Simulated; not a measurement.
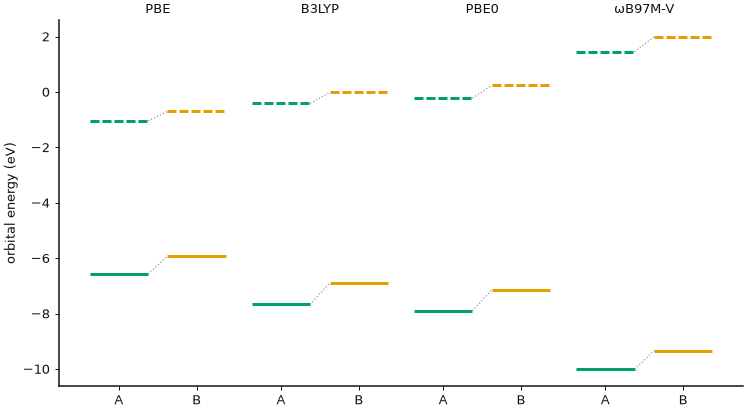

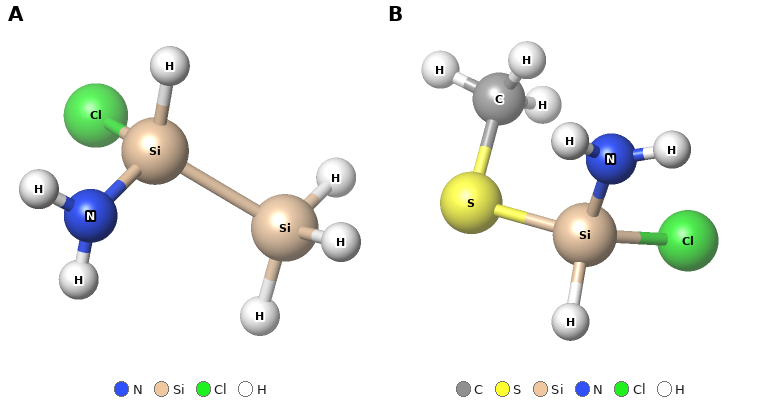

One change: A, Si₂NH₆Cl (SMILES N[Si@@H]([SiH3])Cl), becomes B, CH₆ClNSSi (SMILES CS[Si@H](N)Cl). SiH₃ on Si is replaced by CH₃S (bound through S). HOMO (solid) and LUMO (dashed) computed in def2-TZVPP at PBE0-D4/def2-TZVP geometries, both minima by their frequencies, gas phase. Empty levels above zero depend strongly on the basis.

> What does the change do to HOMO and LUMO?

PBE: the HOMO rises by 0.64 eV, the LUMO rises by 0.34 eV, and the separation goes from 5.52 to 5.22 eV. B3LYP: the HOMO rises by 0.78 eV, the LUMO rises by 0.40 eV, and the separation goes from 7.25 to 6.88 eV. PBE0: the HOMO rises by 0.76 eV, the LUMO rises by 0.46 eV, and the separation goes from 7.67 to 7.38 eV. ωB97M-V: the HOMO rises by 0.68 eV, the LUMO rises by 0.53 eV, and the separation goes from 11.47 to 11.32 eV.

> Do the functionals agree on the effect?

They agree on the direction for both levels; the HOMO shift lies between 0.64 and 0.78 eV and the LUMO shift between 0.34 and 0.53 eV, while the separations themselves differ by up to 6.1 eV between functionals.

Known limits of this run: one conformer of each flexible molecule.
